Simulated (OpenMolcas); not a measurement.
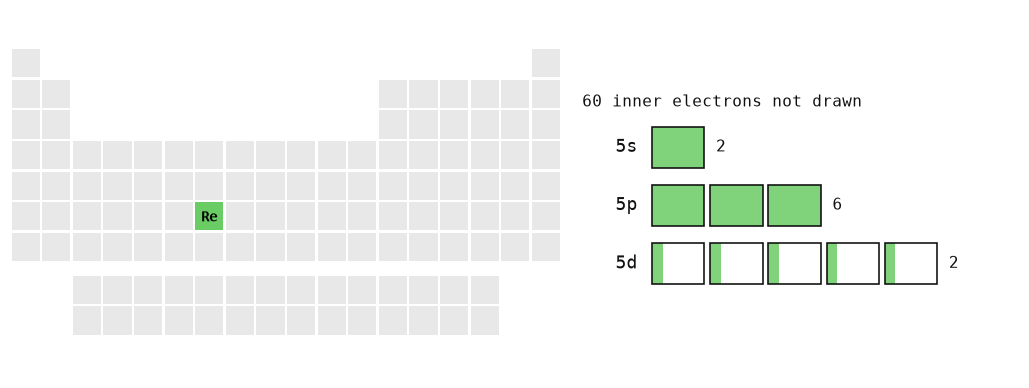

Left, the place of rhenium in the periodic table; right, the outer shells of the leading configuration of the lowest level: a box for each of the 2l + 1 orbitals, shaded by the share of the shell that is filled, with the electron count at the right.

Run report: Re⁵⁺ complex, multiconfigurational calculation

- system: Re⁵⁺ with 6 ligands (Cl; octahedron, 2.34 Å), neutralised by 6 outer point charges of +0.17 e, whose field is part of the energies.
- method: state-averaged SS-CASPT2, IPEA shift 0.25, imaginary shift 0.1 hartree, closed shells 5s 5p of the metal and the valence shells of the ligands correlated, active space 2 electrons in the shell 5d, basis ANO-RCC-VTZP on the metal and ANO-RCC-VTZP on the ligands, DKH2 scalar Hamiltonian, spin-orbit coupling by RASSI with atomic mean-field integrals (OpenMolcas)

Input:
```
&GATEWAY
Coord
7

Re 0.0 0.0 0.0
Cl 2.340000 0.000000 0.000000
Cl 0.000000 2.340000 0.000000
Cl -2.340000 0.000000 0.000000
Cl 0.000000 -2.340000 0.000000
Cl 0.000000 0.000000 2.340000
Cl 0.000000 0.000000 -2.340000
Basis=Re.ANO-RCC-VTZP,Cl.ANO-RCC-VTZP
Group=XYZ
NoMove
AngMom=0.0 0.0 0.0
AMFI
RICD
XField
3 Angstrom 0
4.940000 0.000000 0.000000 0.166667
0.000000 4.940000 0.000000 0.166667
0.000000 0.000000 4.940000 0.166667
&SEWARD
&RASSCF
FileOrb=start.orb
Symmetry=1
Spin=3
nActEl=2 0 0
Inactive=42 46
Ras2=5 0
CIRoot=10 10 1
SDav=10
CIMx=300
Iter=150 100
PrWF=0.3
OrbListing=Nothing
MaxOrb=0
LevShft=1.0
>>> COPY $Project.JobIph JOB001
&RASSCF
FileOrb=start.orb
Symmetry=1
Spin=1
nActEl=2 0 0
Inactive=42 46
Ras2=5 0
CIRoot=15 15 1
SDav=15
CIMx=300
Iter=150 100
PrWF=0.3
OrbListing=Nothing
MaxOrb=0
LevShft=1.0
>>> COPY $Project.JobIph JOB002
&RASSI
NrOfJobIphs=2 10 15
1 2 3 4 5 6 7 8 9 10
1 2 3 4 5 6 7 8 9 10 11 12 13 14 15
IphNames
JOB001
JOB002
EJob
SpinOrbit
DIPRint=1.0
SOCoupling=1000.0
Subsets=2
Property=9
'ANGMOM' 1 'ANGMOM' 2 'ANGMOM' 3 'MLTPL  1' 1 'MLTPL  1' 2 'MLTPL  1' 3
'AMFI' 1 'AMFI' 2 'AMFI' 3
SOProperty=3
'ANGMOM' 1 'ANGMOM' 2 'ANGMOM' 3
>>> COPY JOB001 $Project.JobIph
&CASPT2
Multistate=10 1 2 3 4 5 6 7 8 9 10
NoMult
Frozen=29 31
IPEA=0.25
Imaginary=0.1
MaxIter=60
WThr=0.0 0.3 0.05
PrWF=0.5
NoMix
>>> COPY JOB002 $Project.JobIph
&CASPT2
Multistate=15 1 2 3 4 5 6 7 8 9 10 11 12 13 14 15
NoMult
Frozen=29 31
IPEA=0.25
Imaginary=0.1
MaxIter=60
WThr=0.0 0.3 0.05
PrWF=0.5
NoMix
```

The file start.orb holds starting orbitals from an earlier step. A driver script formed the levels outside the program, from RASSI's spin-orbit matrix and the CASPT2 energies (for multi-state variants, the effective Hamiltonian), averaged over the components of each term or state. The log and the time are those of the CASPT2 step.

Launched with:
```bash
OMP_NUM_THREADS=1 MOLCAS_MEM=3686 MOLCAS_PROJECT=a pymolcas a.inp > a.log  # once for each step of the input, in one work folder
```

The program's output (extracts):
```
--- CASPT2 ---
Orbital specifications:
      -----------------------

      Symmetry species                           1   2
                                                ag  au
      Frozen orbitals                           29  31
      Inactive orbitals                         13  15
      Active orbitals                            5   0
      Secondary orbitals                       106 109
      Deleted orbitals                           0   0
      Number of basis functions                153 155
Type of calculation                        SS-CASPT2
      Fock operator                              state-specific
      IPEA shift                                 0.25
      Real shift                                 0.00
      Imaginary shift                            0.10
      The input orbitals will be transformed to quasi-canonical
Reference energy:      -19442.5701351197
      E2 (Non-variational):      -1.7421281586
      Shift correction:          -0.0031933543
      E2 (Variational):          -1.7453215129
      Total energy:          -19444.3154566326
      Residual norm:              0.0000001068
      Reference weight:           0.60588
      Contributions to the CASPT2 correlation energy
      Active & Virtual Only:         -0.0039103771
      One Inactive Excited:          -0.1565006854
      Two Inactive Excited:          -1.5817170960
Reference energy:      -19442.5701351185
      E2 (Non-variational):      -1.7422947111
      Shift correction:          -0.0031970989
      E2 (Variational):          -1.7454918100
      Total energy:          -19444.3156269285
      Residual norm:              0.0000001102
      Reference weight:           0.60579
      Contributions to the CASPT2 correlation energy
      Active & Virtual Only:         -0.0039792761
      One Inactive Excited:          -0.1565961955
      Two Inactive Excited:          -1.5817192395
::    CASPT2 Root  1     Total energy: -19444.31545663
::    CASPT2 Root  2     Total energy: -19444.31562693
::    CASPT2 Root  3     Total energy: -19444.31563838
::    CASPT2 Root  4     Total energy: -19444.17855964
::    CASPT2 Root  5     Total energy: -19444.17838596
::    CASPT2 Root  6     Total energy: -19444.17837674
::    CASPT2 Root  7     Total energy: -19444.15556626
::    CASPT2 Root  8     Total energy: -19444.15557966
::    CASPT2 Root  9     Total energy: -19444.15551839
::    CASPT2 Root 10     Total energy: -19444.03378148
--- CASPT2 ---
Orbital specifications:
      -----------------------

      Symmetry species                           1   2
                                                ag  au
      Frozen orbitals                           29  31
      Inactive orbitals                         13  15
      Active orbitals                            5   0
      Secondary orbitals                       106 109
      Deleted orbitals                           0   0
      Number of basis functions                153 155
Type of calculation                        SS-CASPT2
      Fock operator                              state-specific
      IPEA shift                                 0.25
      Real shift                                 0.00
      Imaginary shift                            0.10
      The input orbitals will be transformed to quasi-canonical
Reference energy:      -19442.5323378443
      E2 (Non-variational):      -1.7589809193
      Shift correction:          -0.0033107826
      E2 (Variational):          -1.7622917019
      Total energy:          -19444.2946295462
      Residual norm:              0.0000005450
      Reference weight:           0.60153
      Contributions to the CASPT2 correlation energy
      Active & Virtual Only:         -0.0086258401
      One Inactive Excited:          -0.1604256182
      Two Inactive Excited:          -1.5899294611
Reference energy:      -19442.5323378439
      E2 (Non-variational):      -1.7591547788
      Shift correction:          -0.0033268568
      E2 (Variational):          -1.7624816356
      Total energy:          -19444.2948194795
      Residual norm:              0.0000004966
      Reference weight:           0.60130
      Contributions to the CASPT2 correlation energy
      Active & Virtual Only:         -0.0087282437
      One Inactive Excited:          -0.1604085255
      Two Inactive Excited:          -1.5900180097
::    CASPT2 Root  1     Total energy: -19444.29462955
::    CASPT2 Root  2     Total energy: -19444.29481948
::    CASPT2 Root  3     Total energy: -19444.29487661
::    CASPT2 Root  4     Total energy: -19444.29262255
::    CASPT2 Root  5     Total energy: -19444.29262993
::    CASPT2 Root  6     Total energy: -19444.25495290
::    CASPT2 Root  7     Total energy: -19444.16157110
::    CASPT2 Root  8     Total energy: -19444.16112956
::    CASPT2 Root  9     Total energy: -19444.16152408
::    CASPT2 Root 10     Total energy: -19444.15303673
::    CASPT2 Root 11     Total energy: -19444.15365097
::    CASPT2 Root 12     Total energy: -19444.15413620
::    CASPT2 Root 13     Total energy: -19444.02169012
::    CASPT2 Root 14     Total energy: -19444.02180198
::    CASPT2 Root 15     Total energy: -19443.99433641
```

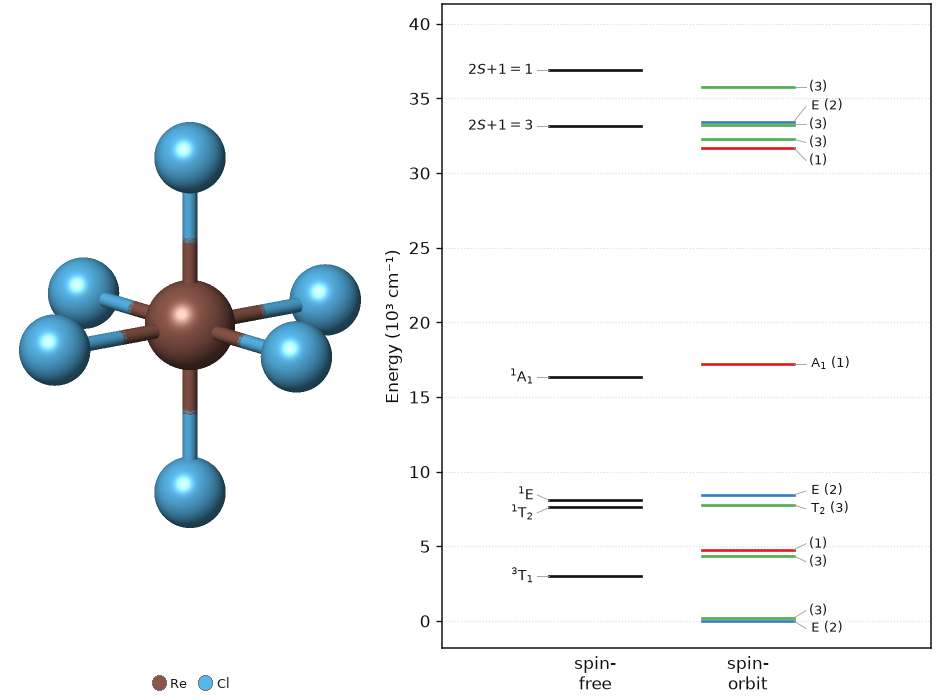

Re⁵⁺ (5d²) with 6 ligands, Cl⁻, at 2.34 Å (arrangement: octahedron, Oh), neutralised by outer point charges of +0.17 e, and its levels. Labels give the representation in O, Td, D4 or D3 as the site allows (double group for half-integer spin) where it could be assigned and, in brackets, the degeneracy; spin-free states, where drawn, share the zero of the spin-orbit levels. The ground level is E, doubly degenerate, 91 % from states of spin multiplicity 3. Its principal g values are all close to zero. The next level lies at 186 cm⁻¹. The lowest spin-free state is ³T₁.

Key numbers:

- outcome: converged; degenerate states are split by up to 241 cm⁻¹
- energy of the lowest spin-free term: −19444.31557 hartree
- energy of the lowest spin-orbit level: −19444.32943 hartree
- CASPT2 correlation energy: −1.7454 hartree
- largest spread among components of a term: 241.3 cm⁻¹
- lowest reference weight: 0.589
- hardware: 1 thread of Arm Neoverse V1, 24 GiB of memory available, shared host
- wall time: 14 min
- peak memory: 0.69 GiB

Remarks:

The components of ¹T2, which symmetry makes degenerate, are split by 241 cm⁻¹ in CASPT2, and those of 2 more by over 50 cm⁻¹. This is an artefact; the levels of such states rest on averages and are uncertain by about as much. To bear in mind: covalent bonds, ligand orbitals missing from the active space; distances are set from ionic radii, not optimised.
